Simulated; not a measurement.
## Electronic structure of Ge3H9N···GeH4···H2O in real space

Input file:

```
crystal:
  periodic: [false, false, false]
  atoms:
    - {symbol: Ge, position_ang: [-1.611534, 0.311803, -0.034256]}
    - {symbol: Ge, position_ang: [2.908806, -0.662031, -0.601854]}
    - {symbol: Ge, position_ang: [-0.709628, -0.805117, 1.927683]}
    - {symbol: Ge, position_ang: [-2.084558, -1.263443, -1.831157]}
    - {symbol: H, position_ang: [-2.911065, 1.064621, 0.324680]}
    - {symbol: H, position_ang: [0.460567, 2.102944, 1.002831]}
    - {symbol: N, position_ang: [-0.446251, 1.672828, -0.593351]}
    - {symbol: H, position_ang: [2.986713, 0.525442, 0.360028]}
    - {symbol: O, position_ang: [0.937724, 1.976726, 1.848130]}
    - {symbol: H, position_ang: [3.047801, -1.986864, 0.157159]}
    - {symbol: H, position_ang: [1.543718, -0.651057, -1.316296]}
    - {symbol: H, position_ang: [4.008095, -0.564504, -1.670041]}
    - {symbol: H, position_ang: [-0.960094, -0.005231, 3.210189]}
    - {symbol: H, position_ang: [-1.466580, -2.147487, 2.035454]}
    - {symbol: H, position_ang: [0.781371, -1.112444, 1.754240]}
    - {symbol: H, position_ang: [-3.167671, -2.268210, -1.402631]}
    - {symbol: H, position_ang: [-0.812356, -2.045562, -2.200434]}
    - {symbol: H, position_ang: [-2.573615, -0.519922, -3.088058]}
    - {symbol: H, position_ang: [-0.920750, 2.366888, -1.157472]}
    - {symbol: H, position_ang: [0.326209, 1.311596, -1.140563]}
    - {symbol: H, position_ang: [0.663099, 2.698928, 2.415819]}
basis:
  gaussian: {orbitals: def2-TZVPP}
hamiltonian: {xc: pbe0, dispersion: d4}
output: {orbitals: {seedname: orbitals}}
```

Launched as:

```sh
dft run in.yaml --threads 11 --pin off --events-out ev --progress --plain --max-ram 174080MiB --backend cuda --devices 0, --max-vram 75GiB
```

The product side of a reaction path; geometry: PBE0-D4/def2-TZVP.

These are results of an electronic-structure code, RKS PBE0-D4/def2-TZVPP, not measurements.

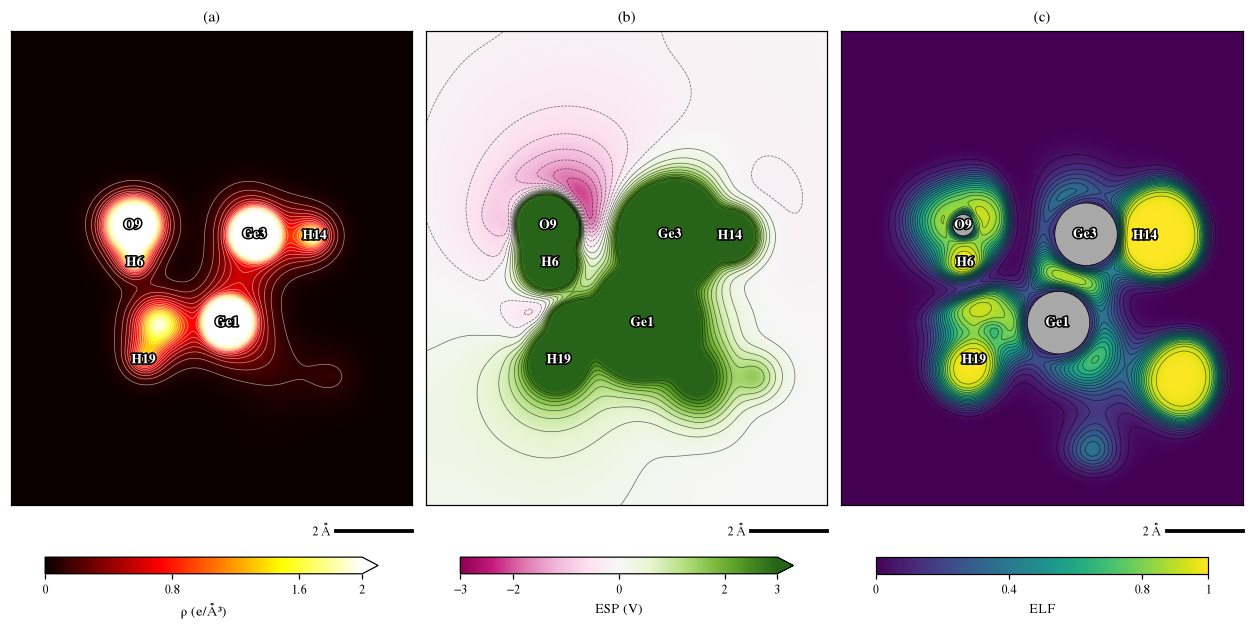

Figure 1. (a) electron density; (b) electrostatic potential; (c) electron localisation function on the plane of atoms Ge1, Ge3 and H14. Grey discs cover the atomic cores in the ELF map.

### What do the fields say about this system?

The plane passes through Ge, H and O nuclei. Ge–Ge (2.43 Å): ρ is about 0.59 e/Å³ halfway; the ELF peaks at about 0.90 between the atoms (a covalent bond). O–H (0.98 Å): ρ at the midpoint is about 3.7 e/Å³; the ELF climbs to about 1 towards the hydrogen, as it does in any bond to H (an ordinary covalent bond to hydrogen). Ge–H (1.54 Å): ρ at the midpoint is about 1 e/Å³; the ELF climbs to about 1 towards the hydrogen. The ELF also peaks beside O9, away from the bonds: lone-pair regions. Outside the dense part of the complex the potential is most negative (−2.1 V) near O9.

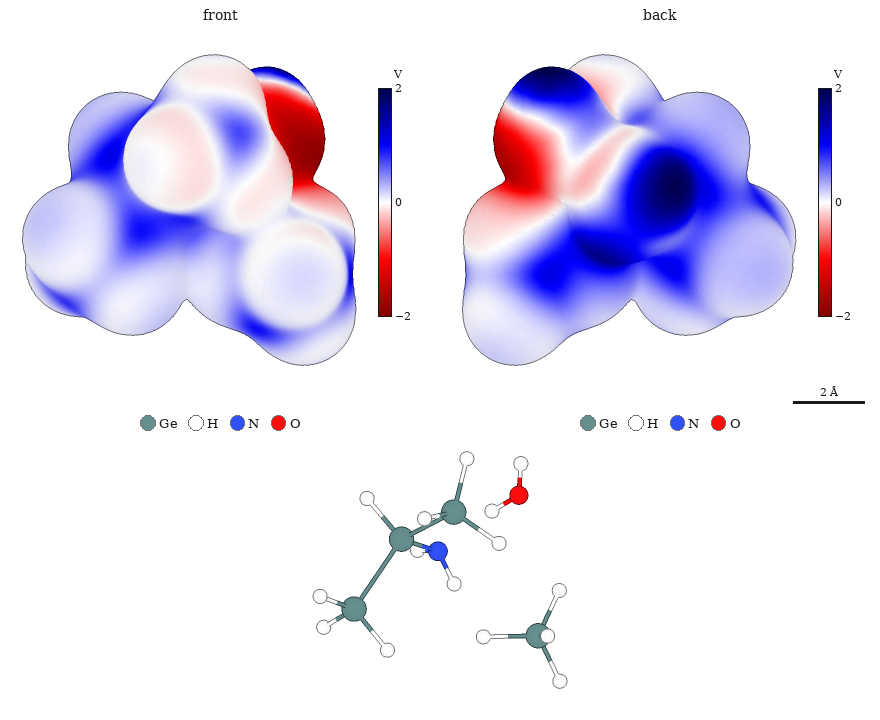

Figure 2. The electrostatic potential painted on the density surface at 0.002 e/bohr³, seen from the front and from behind; the colour scale runs from red (negative) to blue (positive). The bare structure is drawn below in the same view.

### Describe the electrostatic potential map.

The most negative region (about −1.8 V, or −42 kcal/mol for a unit charge) lies over O9, the most positive (about +1.9 V, or +44 kcal/mol for a unit charge) over H19 and H21. O9 is a likely acceptor of a hydrogen bond.

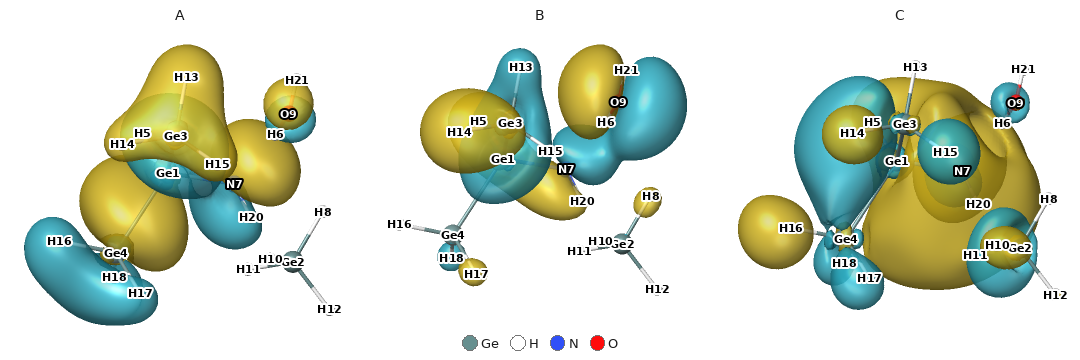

Figure 3. Three frontier orbitals at ±0.05 Å⁻³ᐟ² (yellow and cyan are the two phases), in no order.

### Order the three orbitals by energy and name them.

B is the HOMO−1 (−8.18 eV). Its weight (Hirshfeld) is mainly on O9 (about 60 %), Ge3 (about 10 %), Ge1 (about 5 %) and N7 (about 5 %). A is the HOMO (−7.16 eV). Its weight (Hirshfeld) is mainly on N7 (about 25 %), Ge4 (about 20 %), Ge1 (about 20 %) and Ge3 (about 15 %). C is the LUMO (−0.34 eV). It lies mainly on Ge1 (about 25 %), Ge4 (about 15 %), N7 (about 10 %), H19 (about 10 %) and Ge3 (about 10 %).

### What is the HOMO–LUMO gap?

6.82 eV between the orbital energies.

Cost: the PBE0-D4/def2-TZVPP run behind this (21 atoms in its input) took 3.2 s (wall time) on one NVIDIA H100 GPU, with 11 threads of AMD EPYC 7R13. The host was shared, and the program was a development build.
